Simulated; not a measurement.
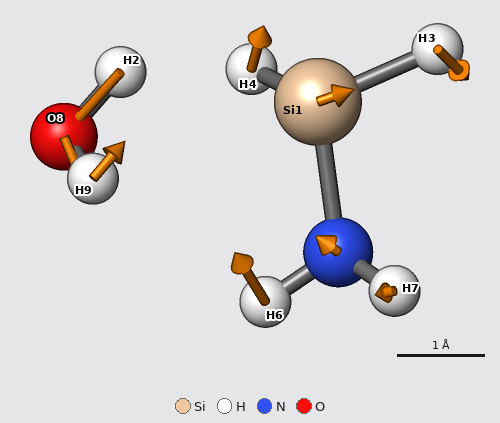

This is a relaxation of SiNH6O (multiplicity 2). The starting structure is drawn; orange arrows show the displacements, at their true length. The two geometries are superimposed by the best rigid fit.

Style: ball-and-stick. Shown at a tilt.

The run was meant to prepare an end point of a later path (reaction) calculation, from a guessed geometry; whether the relaxed structure still is that end point isn't judged here.

All numbers below come from UKS PBE/6-31G* in the program. (collinear spin; force threshold 0.03 eV/Å; at most 50 steps)

### Which element moves most?

Hydrogen: up to 1.24 Å, against 0.71 Å for oxygen.

### What did the optimiser do to the structure, and how much energy did it gain?

The largest move after the best rigid fit is that of an H atom, 1.24 Å. By element the largest moves are H 1.24 Å, O 0.71 Å, Si 0.46 Å, N 0.38 Å. Near-neighbour distances that change, for instance: H–O 0.995 → 0.978 Å, H–N 1.023 → 1.032 Å, H–Si 1.507 → 1.515 Å. Over 16 accepted moves (20 points after the start) the energy falls by 3.24 kcal/mol. Largest force component: 0.35 eV/Å at the start, 0.013 eV/Å at the end. The line search rejected the trial steps at points 1, 8, 12, 17 of the run, counted from 0. Cost: 55 s on 1 thread of Arm Neoverse V2, with other jobs on the host, peak memory 0.14 GiB.

Limits of the set-up: the start holds two separate molecules, 2.7 Å apart at their closest, whose relative position is a soft coordinate and is computed without a dispersion correction.
